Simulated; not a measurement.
**Geometry relaxation, with input and output: ZnSi₂N**

- system: ZnSi₂N (P4/mmm, 4 atoms in the cell)
- method: DFT PBE, scalar-relativistic, plane waves, PAW, no spin polarisation

The structure was made by a generator, so it may or may not be a known phase. Figures and captions count atoms from 1; the log counts them from 0 in places.

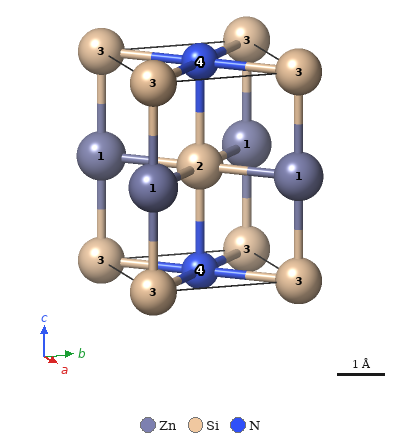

The input geometry (ball-and-stick view of the cell of the calculation, seen slightly off an axis; atoms are numbered from 1 in the order of the input). Near neighbours in the crystal (not all of them lie inside the picture): Zn has 6 Si at 2.32 to 2.36 Å; Si has 2 N at 2.32 Å and 4 Zn at 2.36 Å; Si has 4 N at 2.36 Å and 2 Zn at 2.32 Å; N has 6 Si at 2.32 to 2.36 Å.

**Summary**

```json
{"quantity": "outcome", "value": "converged"}
{"quantity": "space group (tolerance 0.01 Å)", "value": "P4/mmm (123)"}
{"quantity": "electrons treated", "value": "25"}
{"quantity": "free energy", "value": "−4971.4488 eV"}
{"quantity": "Fermi energy", "value": "9.637 eV"}
{"quantity": "gap on the k-point mesh", "value": "none (metallic)"}
{"quantity": "pressure", "value": "0.03 GPa"}
{"quantity": "final volume", "value": "52.22 Å³"}
{"quantity": "largest force (length of the vector) at the end", "value": "under 0.001 eV/Å"}
{"quantity": "final cell", "value": "a = 3.350 Å, b = 3.350 Å, c = 4.654 Å, α = 90.00°, β = 90.00°, γ = 90.00°"}
{"quantity": "hardware", "value": "1 thread of Intel Xeon @ 2.70GHz, 189 GiB of memory available, shared host"}
{"quantity": "wall time", "value": "12 s"}
{"quantity": "peak memory", "value": "0.37 GiB"}
```

The cell holds an odd number of electrons but the run has no spin polarisation, so it comes out as a metal.

**The input**
```yaml
crystal:
  lattice:
    - [3.3392758822, 0.0, 0.0]
    - [0.0, 3.3392758822, 0.0]
    - [0.0, 0.0, 4.6335262429]
  atoms:
    - { symbol: Zn, position: [0.0, 0.0, 0.5] }
    - { symbol: Si, position: [0.5, 0.5, 0.5] }
    - { symbol: Si, position: [0.0, 0.0, 0.0] }
    - { symbol: "N", position: [0.5, 0.5, 0.0] }
basis:
  ecutwfc: 420
kpoints:
  mp_grid: { grid: [6, 6, 4] }
hamiltonian:
  xc: pbe
scf:
  occupations: { method: gaussian, width: 0.1 }
  lower_state_search: "off"
output:
  forces: true
  stress: true
  eigenvalues: true
relax:
  adjacent_minimum: "off"
  f_tol: 0.04
  max_steps: 70
  cell: { stress_tol: 0.4 }
```

Command:
```bash
dft run input.yaml --threads 1 --pin off --max-ram 2560MiB --backend cpu --events-out ev --progress --plain --runs-dir out
```

**Output**
```
Engine: dft, x86_64-unknown-linux-gnu
Pseudopotentials: kind: paw
Pseudopotential: Zn, paw, valence charge 12, recommended cutoff 420 eV (normal), Zn.paw
Pseudopotential: Si, paw, valence charge 4, recommended cutoff 420 eV (normal), Si.paw
Pseudopotential: N, paw, valence charge 5, recommended cutoff 420 eV (normal), N.paw
Functional definition: PBE
  parameter kappa = 0.804
  parameter beta = 0.06672455060314922
  exchange = pbe_x(kappa = kappa, mu = beta*pi^2/3)
  correlation = pbe_c(beta = beta)
Crystal: 4 atoms, lattice volume = 51.667 Å³
Basis set: ecut = 420 eV, 1039 PW (Γ), exchange–correlation on 48×48×64 points (8 copies of the dense FFT grid, shifted against one another)
Bands: 17, of which v1, the nominal top of the filled ones, is band 13 counted from 1 (12 counted from 0)
Symmetry: 16 space group operations
Space group: P4/mmm (ITA 123), of the structure as read, at distance tolerance 3.7e-5 Å
k-points: 30 of 144
Non-local potential: Zn, projectors of the file, l = 0: 2, l = 1: 2, l = 2: 3, l = 3: 1
Non-local potential: Si, projectors of the file, l = 0: 2, l = 1: 2, l = 2: 2
Non-local potential: N, projectors of the file, l = 0: 2, l = 1: 2, l = 2: 1
PAW form: soft (Blöchl's): semilocal exchange-correlation on the pseudo side does not see the compensation charge
PAW one-centre angular grid: Zn, 590 points (default); XC on 64 Gauss nodes
PAW one-centre angular grid: Si, 110 points (default); XC on 64 Gauss nodes
PAW one-centre angular grid: N, 110 points (default); XC on 64 Gauss nodes
Initial density: superposition of atomic densities (neutral atoms: chi_scale 0, normalization atom), corrected by the library's trained network
Initial wavefunctions: pseudopotential atomic-orbital guess
Functional: x = pbe(κ = 0.804, μ = 0.2195149727645171), c = pbe(β = 0.06672455060314922)
SCF iter   1: F=—  HF=-4971.457356 eV  |F-HF|=—  |Δ(HF+E_count)|=         —  Δρ=8.16e-3  dr2=4.98e-2  ethr=1.77e-3  ⟨swp⟩=5.1  Hψ=2668  notcnv=0
preconditioner: auto → Kerker (q_TF=auto, 2.417 Å⁻¹)  [metal: Δε(μ)=0.069 eV  Ē_g=10.292 eV  σ=0.100 eV  W_gap=0.35  n_scr=14 (ndim 8)  ℏωp=25.8 eV  f_vac=0.000  D(μ)=2.52/eV (n_scr^D=20)]
SCF iter   2: F=—  HF=-4971.450107 eV  |F-HF|=—  |Δ(HF+E_count)|=   7.25e-3  Δρ=3.89e-3  dr2=1.25e-2  ethr=1.99e-4  ⟨swp⟩=1.4  Hψ=763  notcnv=0  defer=2
SCF iter   3: F=—  HF=-4971.447496 eV  |F-HF|=—  |Δ(HF+E_count)|=   2.61e-3  Δρ=2.13e-3  dr2=3.01e-3  ethr=4.99e-5  ⟨swp⟩=2.2  Hψ=709  notcnv=0  defer=2
SCF iter   4: F=—  HF=-4971.446506 eV  |F-HF|=—  |Δ(HF+E_count)|=   9.90e-4  Δρ=7.06e-4  dr2=2.04e-4  ethr=1.20e-5  ⟨swp⟩=2.1  Hψ=788  notcnv=0  defer=2
SCF iter   5: F=—  HF=-4971.446488 eV  |F-HF|=—  |Δ(HF+E_count)|=   1.80e-5  Δρ=1.84e-4  dr2=2.95e-5  ethr=8.16e-7  ⟨swp⟩=2.0  Hψ=858  notcnv=0  defer=2
SCF iter   6: F=—  HF=-4971.446515 eV  |F-HF|=—  |Δ(HF+E_count)|=   2.66e-5  Δρ=3.86e-5  dr2=8.84e-7  ethr=1.18e-7  ⟨swp⟩=1.9  Hψ=654  notcnv=0  defer=2
SCF iter   7: F=-4971.446515 eV  HF=-4971.446515 eV  |F-HF|=3.21e-8  |Δ(HF+E_count)|=  6.10e-10  Δρ=1.15e-5  dr2=9.43e-8  ethr=4.00e-10  ⟨swp⟩=6.7  Hψ=2466  notcnv=0
SCF 1 converged in 7 iterations: F = -4971.446515 eV  dr2 = 9.43e-8
  greatest PAW one-centre occupation: 0.982 electrons in one spin orbital (limit 2), on the Zn atom at site 0 (counted from 0), in its partial waves of l = 2
relax step   1: F+E_penalty+E_count = -4971.44651477 eV  Δ(F+E_penalty+E_count) = +0.000e0 eV  max|allowed force component| = 3.964e-29 eV/Å  Δτ_max = 0.0000 Å  P = +1.305 GPa  Ω = 51.667 Å³  (7 SCF iters, dr2 threshold 1.00e-7 eV, accepted)
Crystal: 4 atoms, lattice volume = 52.011 Å³
Initial density: handed on by an earlier stage of this run
Initial wavefunctions: those handed on with the density
iter 1 solved again at ethr=1.24e-6 eV; its pass at ethr=3.10e-3 eV (dr2=3.11e-4 eV) is discarded
SCF iter   1: F=—  HF=-4971.448024 eV  |F-HF|=—  |Δ(HF+E_count)|=         —  Δρ=8.34e-4  dr2=2.86e-4  ethr=1.24e-6  ⟨swp⟩=2.4  Hψ=2888  notcnv=0
preconditioner: auto → Kerker (q_TF=auto, 2.415 Å⁻¹)  [metal: Δε(μ)=0.062 eV  Ē_g=10.160 eV  σ=0.100 eV  W_gap=0.32  n_scr=14 (ndim 8)  ℏωp=25.7 eV  f_vac=0.000  D(μ)=3.20/eV (n_scr^D=36)]
SCF iter   2: F=—  HF=-4971.447996 eV  |F-HF|=—  |Δ(HF+E_count)|=   2.80e-5  Δρ=2.94e-4  dr2=8.00e-5  ethr=1.14e-6  ⟨swp⟩=2.0  Hψ=647  notcnv=0
SCF iter   3: F=—  HF=-4971.447977 eV  |F-HF|=—  |Δ(HF+E_count)|=   1.92e-5  Δρ=2.13e-4  dr2=2.18e-5  ethr=3.20e-7  ⟨swp⟩=2.2  Hψ=730  notcnv=0
SCF iter   4: F=—  HF=-4971.447971 eV  |F-HF|=—  |Δ(HF+E_count)|=   6.36e-6  Δρ=6.32e-5  dr2=2.20e-6  ethr=8.73e-8  ⟨swp⟩=2.3  Hψ=763  notcnv=0
iter 5 did not close the SCF: its close was put off for the readings that it lacked (scf_convergence_deferred on its scf_iter line)
SCF iter   5: F=-4971.447970 eV  HF=-4971.447970 eV  |F-HF|=1.56e-8  |Δ(HF+E_count)|=   1.83e-7  Δρ=8.24e-6  dr2=3.50e-8  ethr=8.79e-9  ⟨swp⟩=2.3  Hψ=773  notcnv=0
SCF iter   6: F=-4971.447970 eV  HF=-4971.447970 eV  |F-HF|=9.43e-10  |Δ(HF+E_count)|=   3.40e-8  Δρ=2.85e-6  dr2=3.32e-9  ethr=1.40e-10  ⟨swp⟩=2.1  Hψ=1702  notcnv=0
SCF 2 converged in 6 iterations: F = -4971.447970 eV  dr2 = 3.32e-9
relax step   2: F+E_penalty+E_count = -4971.44797047 eV  Δ(F+E_penalty+E_count) = -1.456e-3 eV  max|allowed force component| = 9.861e-32 eV/Å  Δτ_max = 0.0000 Å  P = +0.498 GPa  Ω = 52.011 Å³  energy of the carried Pulay correction = -5.129e-4 eV  (6 SCF iters, dr2 threshold 4.00e-7 eV, accepted)
Crystal: 4 atoms, lattice volume = 52.225 Å³
iter 1 solved again at ethr=4.47e-7 eV; its pass at ethr=3.10e-3 eV (dr2=1.12e-4 eV) is discarded
SCF iter   1: F=—  HF=-4971.448009 eV  |F-HF|=—  |Δ(HF+E_count)|=         —  Δρ=5.14e-4  dr2=1.01e-4  ethr=4.47e-7  ⟨swp⟩=2.2  Hψ=2866  notcnv=0
preconditioner: auto → Kerker (q_TF=auto, 2.413 Å⁻¹)  [metal: Δε(μ)=0.062 eV  Ē_g=10.132 eV  σ=0.100 eV  W_gap=0.32  n_scr=14 (ndim 8)  ℏωp=25.7 eV  f_vac=0.000  D(μ)=3.18/eV (n_scr^D=36)]
SCF iter   2: F=—  HF=-4971.448019 eV  |F-HF|=—  |Δ(HF+E_count)|=   9.13e-6  Δρ=1.81e-4  dr2=2.76e-5  ethr=4.06e-7  ⟨swp⟩=2.0  Hψ=649  notcnv=0
SCF iter   3: F=—  HF=-4971.448012 eV  |F-HF|=—  |Δ(HF+E_count)|=   6.91e-6  Δρ=1.30e-4  dr2=8.12e-6  ethr=1.10e-7  ⟨swp⟩=2.2  Hψ=718  notcnv=0
SCF iter   4: F=—  HF=-4971.448009 eV  |F-HF|=—  |Δ(HF+E_count)|=   2.24e-6  Δρ=3.88e-5  dr2=8.24e-7  ethr=3.25e-8  ⟨swp⟩=2.3  Hψ=780  notcnv=0
iter 5 did not close the SCF: its close was put off for the readings that it lacked (scf_convergence_deferred on its scf_iter line)
SCF iter   5: F=-4971.448009 eV  HF=-4971.448009 eV  |F-HF|=5.64e-9  |Δ(HF+E_count)|=   5.57e-8  Δρ=5.27e-6  dr2=1.49e-8  ethr=3.30e-9  ⟨swp⟩=2.3  Hψ=777  notcnv=0
SCF iter   6: F=-4971.448009 eV  HF=-4971.448009 eV  |F-HF|=1.75e-10  |Δ(HF+E_count)|=   1.34e-8  Δρ=1.52e-6  dr2=1.02e-9  ethr=5.96e-11  ⟨swp⟩=1.8  Hψ=1655  notcnv=0
SCF 3 converged in 6 iterations: F = -4971.448009 eV  dr2 = 1.02e-9
relax step   3: F+E_penalty+E_count = -4971.44800941 eV  Δ(F+E_penalty+E_count) = -3.894e-5 eV  max|allowed force component| = 3.703e-29 eV/Å  Δτ_max = 0.0000 Å  P = +0.006 GPa  Ω = 52.225 Å³  energy of the carried Pulay correction = -8.305e-4 eV  (6 SCF iters, dr2 threshold 4.00e-7 eV, accepted)
Initial wavefunctions: pseudopotential atomic-orbital guess (no wavefunctions were taken with the density)
iter 1 solved again at ethr=1.39e-7 eV; its pass at ethr=3.10e-3 eV (dr2=3.48e-5 eV) is discarded
SCF iter   1: F=—  HF=-4971.448700 eV  |F-HF|=—  |Δ(HF+E_count)|=         —  Δρ=1.93e-4  dr2=5.22e-7  ethr=1.39e-7  ⟨swp⟩=3.0  Hψ=4048  notcnv=0
preconditioner: auto → Kerker (q_TF=auto, 2.413 Å⁻¹)  [metal: Δε(μ)=0.062 eV  Ē_g=10.129 eV  σ=0.100 eV  W_gap=0.32  n_scr=14 (ndim 8)  ℏωp=25.7 eV  f_vac=0.000  D(μ)=3.17/eV (n_scr^D=36)]
SCF iter   2: F=—  HF=-4971.448802 eV  |F-HF|=—  |Δ(HF+E_count)|=   1.02e-4  Δρ=9.84e-5  dr2=1.60e-7  ethr=2.09e-9  ⟨swp⟩=2.4  Hψ=874  notcnv=0
SCF iter   3: F=—  HF=-4971.448826 eV  |F-HF|=—  |Δ(HF+E_count)|=   2.44e-5  Δρ=1.07e-5  dr2=1.27e-8  ethr=6.40e-10  ⟨swp⟩=3.0  Hψ=1036  notcnv=0
iter 4 did not close the SCF: its close was put off for the readings that it lacked (scf_convergence_deferred on its scf_iter line)
SCF iter   4: F=-4971.448827 eV  HF=-4971.448827 eV  |F-HF|=8.24e-10  |Δ(HF+E_count)|=   1.46e-7  Δρ=1.67e-6  dr2=1.45e-9  ethr=5.08e-11  ⟨swp⟩=2.0  Hψ=804  notcnv=0
iter 5 did not close the SCF: its close was put off for the readings that it lacked (scf_convergence_deferred on its scf_iter line)
SCF iter   5: F=-4971.448827 eV  HF=-4971.448827 eV  |F-HF|=4.69e-10  |Δ(HF+E_count)|=  7.28e-12  Δρ=5.80e-7  dr2=4.29e-11  ethr=5.79e-12  ⟨swp⟩=2.5  Hψ=805  notcnv=0
SCF iter   6: F=-4971.448827 eV  HF=-4971.448827 eV  |F-HF|=4.18e-11  |Δ(HF+E_count)|=  4.44e-10  Δρ=2.44e-7  dr2=1.27e-11  ethr=1.00e-12  ⟨swp⟩=2.1  Hψ=1597  notcnv=0
SCF 4 converged in 6 iterations: F = -4971.448827 eV  dr2 = 1.27e-11
relax step   4: F+E_penalty+E_count = -4971.44882651 eV  Δ(F+E_penalty+E_count) = -8.171e-4 eV  max|allowed force component| = 3.747e-29 eV/Å  Δτ_max = 0.0000 Å  P = +0.027 GPa  Ω = 52.225 Å³  stress off target by 8.19e-2 GPa  SCF on the basis re-selected at this cell (its energy is not comparable with the rows above)  (6 SCF iters)
```

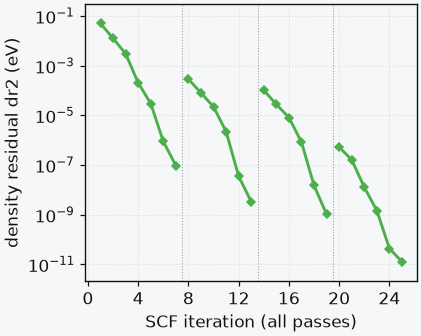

Convergence of the self-consistent field: density residual dr2 against the SCF iteration. The dotted lines part the SCF passes of the relaxation: geometry steps, rejected trials and re-solves on a re-selected basis. The passes take 7, 6, 6 and 6 iterations.

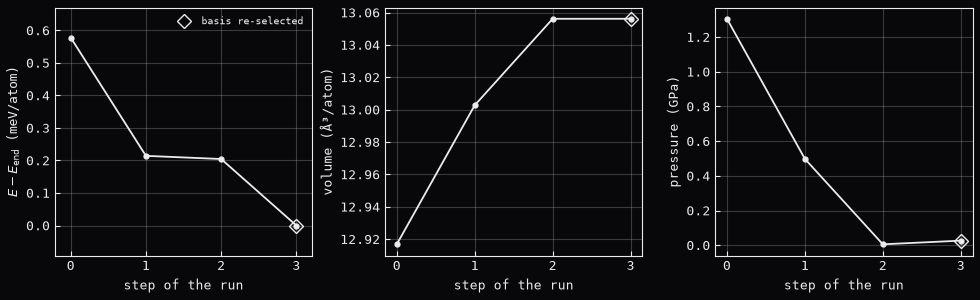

Progress of the relaxation, step by step (the first geometry is step 0 here and step 1 in the log). Over 2 geometry steps the energy falls by 0.4 meV per atom. All forces vanish by symmetry, so only the cell relaxes. The pressure goes from 1.31 to 0.03 GPa. No atom moves by more than 0.005 Å relative to the cell. Cell: a = b 3.339 → 3.350 Å (+0.3 %), c 4.634 → 4.654 Å (+0.4 %). Volume +1.1 %. Among the contacts that change: Zn1–Si3 2.317 → 2.327 Å, Si2–N4 2.317 → 2.327 Å, Zn1–Si2 2.361 → 2.369 Å, Si3–N4 2.361 → 2.369 Å. The space group stays P4/mmm (No. 123). A last SCF at the same geometry on a re-selected plane-wave basis shifts the energy by −0.2 meV per atom. (Atoms are counted from 1 in the order of the input.)

```
basis re-selected at this cell: Δ(F+E_penalty+E_count) = -8.171e-4 eV, ΔP = +0.021 GPa vs the last step (what re-selecting the basis moved, of the pressure what is left beyond the Pulay correction that the steps carried, after the strain that the cell walked since its last selection, with what the two solves' SCF thresholds leave and, on support functions, any second-order correction that the steps lacked; it is no measure of the basis error at this ecutwfc). This SCF's stress stands 8.19e-2 GPa from its target on what of the cell is left free (relax.cell.stress_tol is 4.00e-1 GPa) and its largest allowed force component is 3.75e-29 eV/Å (relax.f_tol is 4.00e-2 eV/Å): within both
SCF converged after 6 iterations
Free energy (F): -4971.448827 eV
Harris-Foulkes:  -4971.448827 eV  (|F-HF|=4.18e-11)
Internal energy: -4971.432996 eV  (E = F + TS)
E sigma→0 (E₀):  -4971.440911 eV
Entropy (-TS):   -0.015830 eV (-3.958 meV/atom)
Fermi energy:    9.636946 eV
--- Per-component energies (eV) ---
  E_band       = 79.550192
  E_kinetic    = 336.457257
  E_local      = -2031.055334  (includes V_loc(G=0)·N_el)
  E_nonlocal   = 700.640941
  E_hartree    = 849.349621
  E_xc         = -309.768915
  E_vxc        = -224.506481  (∫ρ·V_xc dr)
  E_paw        = -2967.778320  (= ΣΔE_a)
  E_vpaw       = -400.685340  (= ΣTr[D̂ρ^β])
  E_aug_tail   = -0.000215  (compensation charges beyond the density's cutoff)
  E_ewald      = -1549.278031
  E_smearing   = -0.015830  (= −TS)
  E_closure    = -0.000000  (closes the sum)
  Σ components = -4971.448827   (vs F -4971.448827, Δ=0.00e0)
--- Forces (eV/Å), atoms counted from 1 ---
  atom   1  Zn     0.00000000     0.00000000     0.00000000
  atom   2  Si     0.00000000     0.00000000     0.00000000
  atom   3  Si    -0.00000000     0.00000000     0.00000000
  atom   4  N      0.00000000     0.00000000    -0.00000000
  max |Σ_I F_I| component: 5.05e-29 eV/Å
--- Stress (GPa, compression-positive) ---
       -0.000924       0.000000      -0.000000
        0.000000      -0.000924      -0.000000
       -0.000000      -0.000000       0.081906
  P = ⅓ Tr σ = 0.0267 GPa (0.267 kbar)
--- Band table (eV; the first three rows and the last of 30) ---
  k-point 0: bands = ["-5.3955", "-0.0826", "1.4773", "1.6123", "1.7645", "1.9372", "1.9372", "3.4912", "6.4522", "6.7803", "6.7803", "10.3999", "11.3216", "11.3216", "13.8978", "15.6811", "16.9447"]
  k-point 1: bands = ["-5.1952", "-0.9294", "1.4217", "1.6146", "1.7648", "1.9212", "1.9212", "4.2048", "6.9960", "6.9960", "7.2241", "10.1303", "10.7676", "10.7676", "14.2659", "14.8000", "16.7522"]
  k-point 2: bands = ["-4.9446", "-1.6630", "1.4707", "1.6169", "1.7652", "1.9056", "1.9056", "4.4672", "7.2617", "7.2617", "8.3225", "10.2139", "10.2139", "11.3541", "11.4100", "15.2693", "15.4866"]
  k-point 29: bands = ["-3.3751", "0.4601", "1.5930", "1.6496", "1.6496", "2.1165", "3.8382", "4.5240", "4.7413", "4.7413", "5.5343", "5.5343", "5.7465", "10.8272", "13.4816", "15.9825", "15.9825"]
--- Relaxed structure (3 steps of the walk, 3 accepted, 1 SCFs on fresh bases) ---
  F+E_penalty+E_count = -4971.44882651 eV   max|allowed force component| = 3.747e-29 eV/Å   (the final SCF, on the basis selected at the relaxed cell)
  cell:  # Å, volume = 52.2247 Å³
    - [3.3499877820083226, -8.633575963419652e-35, 0.0]
    - [0.0, 3.3499877820083226, 0.0]
    - [0.0, 0.0, 4.653605652130444]
  atoms:
    - { symbol: Zn, position: [1.9097476901023663e-34, 3.6134928460122e-36, 0.5000000000000001] }
    - { symbol: Si, position: [0.49999999999999994, 0.49999999999999994, 0.5000000000000001] }
    - { symbol: Si, position: [-1.0831678019658589e-35, 3.585331187202559e-36, 0.0] }
    - { symbol: N, position: [0.49999999999999994, 0.49999999999999994, 0.0] }
```

**Trajectory as extended XYZ (Å, eV, eV/Å), 4 frames, from step=1 to step=4**
```
4
Lattice="3.3393 0.0000 0.0000 0.0000 3.3393 0.0000 0.0000 0.0000 4.6335" Properties=species:S:1:pos:R:3:forces:R:3 step=1 energy=-4971.44651 pressure_GPa=1.31
Zn    0.0000    0.0000    2.3168    0.0000   0.0000   0.0000
Si    1.6696    1.6696    2.3168    0.0000   0.0000   0.0000
Si    0.0000    0.0000    0.0000    0.0000   0.0000   0.0000
N     1.6696    1.6696    0.0000    0.0000   0.0000   0.0000
4
Lattice="3.3461 0.0000 0.0000 0.0000 3.3461 0.0000 0.0000 0.0000 4.6453" Properties=species:S:1:pos:R:3:forces:R:3 step=2 energy=-4971.44797 pressure_GPa=0.50
Zn    0.0000    0.0000    2.3227    0.0000   0.0000   0.0000
Si    1.6731    1.6731    2.3227    0.0000   0.0000   0.0000
Si    0.0000    0.0000    0.0000    0.0000   0.0000   0.0000
N     1.6731    1.6731    0.0000    0.0000   0.0000   0.0000
4
Lattice="3.3500 0.0000 0.0000 0.0000 3.3500 0.0000 0.0000 0.0000 4.6536" Properties=species:S:1:pos:R:3:forces:R:3 step=3 energy=-4971.44801 pressure_GPa=0.01
Zn    0.0000    0.0000    2.3268    0.0000   0.0000   0.0000
Si    1.6750    1.6750    2.3268    0.0000   0.0000   0.0000
Si    0.0000    0.0000    0.0000    0.0000   0.0000   0.0000
N     1.6750    1.6750    0.0000    0.0000   0.0000   0.0000
4
Lattice="3.3500 0.0000 0.0000 0.0000 3.3500 0.0000 0.0000 0.0000 4.6536" Properties=species:S:1:pos:R:3:forces:R:3 step=4 energy=-4971.44883 pressure_GPa=0.03
Zn    0.0000    0.0000    2.3268    0.0000   0.0000   0.0000
Si    1.6750    1.6750    2.3268    0.0000   0.0000   0.0000
Si    0.0000    0.0000    0.0000    0.0000   0.0000   0.0000
N     1.6750    1.6750    0.0000    0.0000   0.0000   0.0000
```

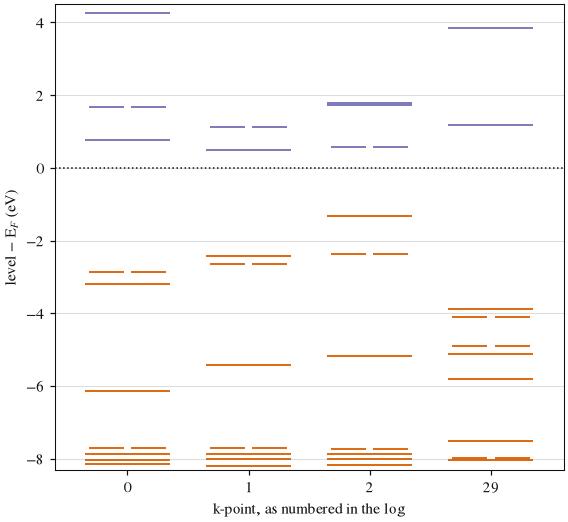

Kohn–Sham levels near the Fermi level (dotted) at the few k-points that the log prints; levels within 0.02 eV of each other stand side by side. The system is metallic on the full mesh.
